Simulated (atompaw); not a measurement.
# Pseudopotential generation for Pd

Palladium (Pd, Z = 46), core [Ar] 3d10 4s2, reference valence 4p6 4d8 5s0 5p0 (an ion of charge +2), valence charge 16. Level asked for: PAW (atompaw) potential, PBEsol, scalar-relativistic, made with atompaw 4.2.0.5.

## Input file
```
Pd 46
GGA-PBESOL scalarrelativistic loggrid 1500 logderivrange -8 5 326
5 5 4 0 0 0
5 0 0
5 1 0
4 2 8
0 0 0
c
c
c
c
v
c
c
v
v
c
v
2
2.00 1.45 1.55 1.40
y
0.95
n
n
y
0.05
n
modrrkj vanderbiltortho besselshape
3 1 troulliermartins
2.00
2.00
1.60
1.60
2.00
2.00
```

The lines that ask for output files, and the closing END, are left off the end of the input.

Hardware: 1 CPU thread, shared host.

Launched with:
```bash
atompaw < Pd.input > Pd.log
```

## Output
```
 Completed calculations for Pd (AE)

 Exchange-correlation type: GGA, Perdew-Burke-Ernzerhof modified (PBEsol)

 Radial integration grid is logarithmic
 r0 =   1.8796965E-04 h =   8.6466038E-03   n =      1500 rmax =   8.0000000E+01

 Scalar relativistic calculation

 AEatom converged in  25 iterations
   nz     =  46.00
   delta  =       3.474481571713E-17

 All Electron Orbital energies:
  n  l      occupancy      energy
  1  0      2.0000000E+00 -1.7770471E+03
  2  0      2.0000000E+00 -2.6106940E+02
  3  0      2.0000000E+00 -4.8580876E+01
  4  0      2.0000000E+00 -8.1131813E+00
  5  0      0.0000000E+00 -1.4821657E+00
  2  1      6.0000000E+00 -2.3429808E+02
  3  1      6.0000000E+00 -3.9783089E+01
  4  1      6.0000000E+00 -5.5881628E+00
  5  1      0.0000000E+00 -1.0233618E+00
  3  2      1.0000000E+01 -2.5799622E+01
  4  2      8.0000000E+00 -2.0079837E+00

 Total energy
   Total                    :   -10084.66404034423431

 ---
 Completed calculations for Pd (SC)

 Exchange-correlation type: GGA, Perdew-Burke-Ernzerhof modified (PBEsol)

 Radial integration grid is logarithmic
 r0 =   1.8796965E-04 h =   8.6466038E-03   n =      1500 rmax =   8.0000000E+01

 Scalar relativistic calculation

 SCatom converged in   1 iterations
   nz     =  46.00
   delta  =       2.211614195492E-17

 Valence Electron Orbital energies:
  n  l      occupancy      energy
   5  0      0.0000000E+00 -1.4821657E+00
   4  1      6.0000000E+00 -5.5881628E+00
   5  1      0.0000000E+00 -1.0233618E+00
   4  2      8.0000000E+00 -2.0079837E+00

 Total energy
   Total                    :   -10084.66404033764047
   Valence                  :     -443.91889701487497

 PAW parameters:
       lmax =            2
         rc =    2.0106987528628117
        irc =         1074
   rc_shape =    1.4601259717388173
    rc_vloc =    1.5512429318089438
    rc_core =    1.4104823929743746
   Vloc: Norm-conserving Troullier-Martins with l= 3;e=   1.0000E+00
   Projector type: modified RKKJ projectors + Vanderbilt ortho.
   Bessel compensation charge shape zeroed at   1.4601E+00

 Number of basis functions     6
 No.   n  nodes  l      Energy         Cp coeff         Occ
  1    5    4    0   -0.1482166E+01 -0.2648614E+01  0.0000000E+00
  2  999    5    0    0.9500000E+00 -0.4182694E-01  0.0000000E+00
  3    4    2    1   -0.5588163E+01 -0.1108613E+02  0.6000000E+01
  4    5    3    1   -0.1023362E+01 -0.1079017E+03  0.0000000E+00
  5    4    1    2   -0.2007984E+01 -0.7967212E+00  0.8000000E+01
  6  999    2    2    0.5000000E-01  0.2836952E+00  0.0000000E+00

 Eigenvalues of overlap operator (in the basis of projectors):
    1       -3.74745668E-02
    2        3.98324013E+00
    3        7.90360608E+00
    4        2.58447672E+01
    5        5.29026050E+01
    6        4.90425503E+03

The overlap operator has at least one negative eigenvalue!
It might be not positive definite...
Program is stopping.
This probably means that your projectors are too similar
or that your PAW basis is incomplete.
Advice: try to change your input parameters (f.i. : reference energies).
```

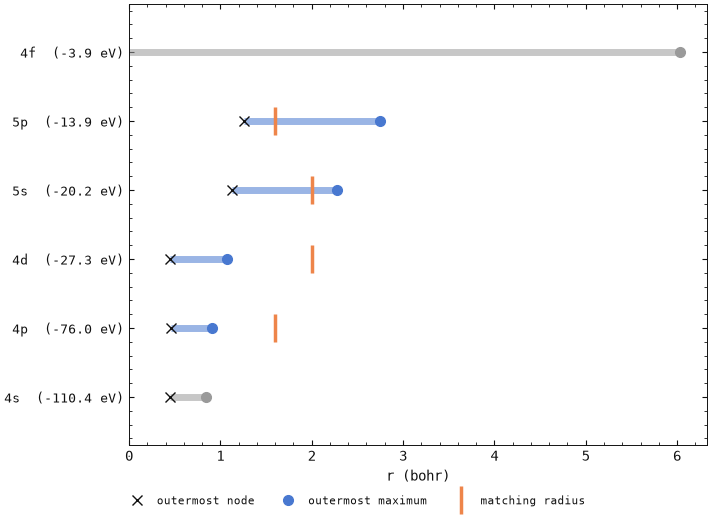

Outer shells of the all-electron reference atom: each bar runs from the outermost node (or the nucleus) to the outermost maximum of u(r); the tick is the radius chosen for the pseudo-wave. Shells without a tick have no pseudo-wave of their own. Levels, nodes and maxima are from ld1.x, scalar-relativistic.

- Radii against the shells: 4p: 1.60 bohr, outside the maximum; 4d: 2.00 bohr, outside the maximum; 5s: 2.00 bohr, between node and maximum; 5p: 1.60 bohr, between node and maximum.

## Outcome

```
 quantity                value
  outcome  ended with an error
wall time                1.5 s
```

## What went wrong

The generator stopped with the message “atompaw: The overlap operator has at least one negative eigenvalue!”. In words: the overlap operator built from these waves and projectors is not positive definite.
